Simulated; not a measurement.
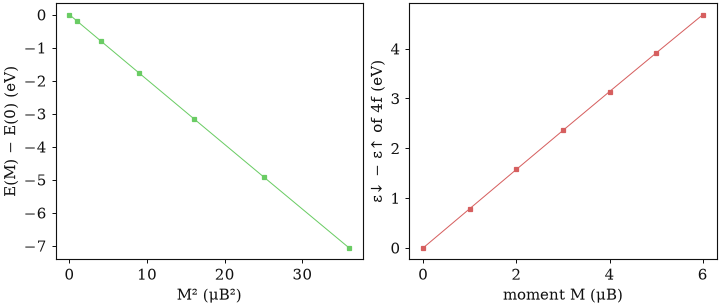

For Eu³⁺ in [Xe] 4f6, the spin moment of the 4f shell is fixed at a series of values. Level of theory: non-relativistic Kohn-Sham, BLYP, spin-polarised, spherical densities, point nucleus. Computed with the in-house radial solver. The plot shows the energy and the exchange splitting.

Question: Describe both curves.

Answer: The energy falls with the moment, to −7.06 eV at M = 6 μB, the largest moment run, in line with Hund's first rule (at fractional spins the functional's fractional-spin error adds to the fall). A fit E = −I M²/4 gives an exchange integral I of about 0.79 eV, and the exchange splitting grows nearly in proportion to M, to 4.68 eV (0.78 eV per μB).

Time and hardware: 7 timed runs behind this took 0.27 to 0.29 s of wall time each (median 0.28 s), on one thread (processor not recorded).
